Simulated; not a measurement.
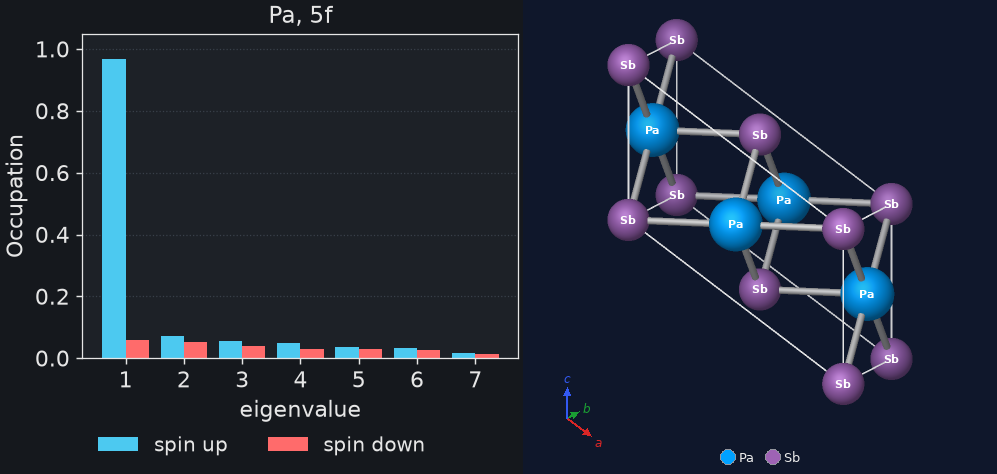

Eigenvalues of the local occupation matrix of the f shell (Löwdin-orthogonalised atomic projectors). The structure is drawn too.

The material is PaSb, space group C2/m, 2 atoms in the cell, CuPt type; a = 4.39 Å, b = 4.32 Å, c = 4.39 Å, α = 60.14°, β = 60.52°, γ = 60.14°.

Computed with an electronic-structure code: DFT PBE+U, scalar-relativistic, plane waves, PAW, Ueff = 3 eV on Pa f, spin-polarised, 6×6×6 k mesh, 420 eV cutoff.

How many states of the shell are filled, counting eigenvalues over 0.6?

Answer. Counting eigenvalues over 0.6 as filled, Pa has 1 filled f state (f¹), 1 up and 0 down; the eigenvalues sum to 1.5. The small eigenvalues come from mixing with neighbours' orbitals.

The structure was built from a prototype or by substitution, so it need not be a known phase. Spin-orbit coupling is left out, which matters for Pa. Open shells can settle in several states, and this one need not be the lowest.

The PBE+U single point behind this (2 atoms in its input) took 17 s (wall time) on 4 threads of Arm Neoverse N1, with a peak memory of 0.6 GiB. The host was shared with other jobs. The program was a development build.
